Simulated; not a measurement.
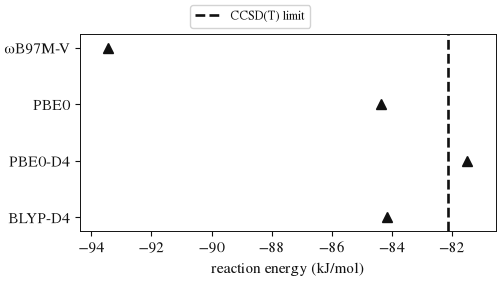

Electronic reaction energy of SnSi₂NH₉ (N[SiH]([SiH3])[SnH3]) + HCl (Cl) → Si₂NH₆Cl (N[SiH]([SiH3])Cl) + SnH₄ ([SnH4]) (SMILES in brackets) at several levels (functionals in def2-TZVPP unless a basis is named), isolated molecules at PBE0-D4 triple-zeta geometries, minima by their frequencies, no zero-point or thermal terms. The line is frozen-core CCSD(T) at the basis limit (MP2 extrapolated from triple and quadruple zeta, plus CCSD(T) less MP2 in a smaller set). No dispersion term is added to PBE0. Core potentials past Kr.

Question: What range do the values span, the line included?

Answer: From −93.4 kJ/mol (ωB97M-V) to −81.5 kJ/mol (PBE0-D4).

Question: What do zero-point energy and temperature add?

Answer: Zero-point change 2.9 kJ/mol; at 298.15 K and 1 bar the CCSD(T) limit plus thermal terms gives an enthalpy of reaction of −83.3 and a free energy of −76.8 kJ/mol (harmonic PBE0-D4 modes, ideal gas).

Caveats: outer-core shells are correlated without core-valence functions, which makes the correlated values less sure; spin-orbit coupling is left out, and with Sn it can shift these values.
